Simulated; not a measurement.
# How bonds meet in amorphous silicon

Amorphous silicon at 2.36 g/cm³. 80 atoms were melted at 2500 K with the modified Tersoff potential of Kumagai and co-workers (2007) and cooled to 300 K at 10 K/ps, then annealed at 800 K for 20 ps. After that the atoms were relaxed with PBE in the fixed cell. The density was set from the start. At this density PBE finds a pressure of 2.3 GPa: the cell would rather grow.

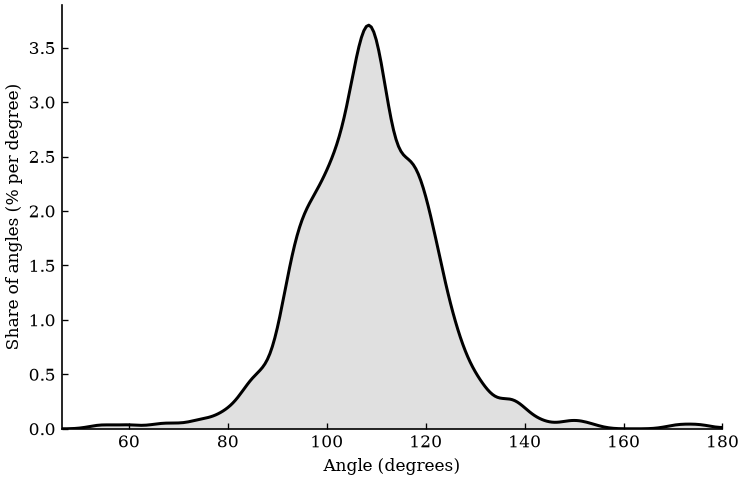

The Si–Si–Si angles average 108.5° with a standard deviation of 13.4°; 90 % of the atoms have four neighbours, 8 % five and 2 % three. The curve is smoothed by 2.5°.

Values given without a source come from calculations.

Cost of the run (relaxation of atoms, PBE, Si, 80 atoms, k-mesh 1×1×1, cutoff 420 eV): 3.5 min of wall time on 4 threads of Intel Xeon at 2.50GHz (Skylake/Cascade Lake), shared host.
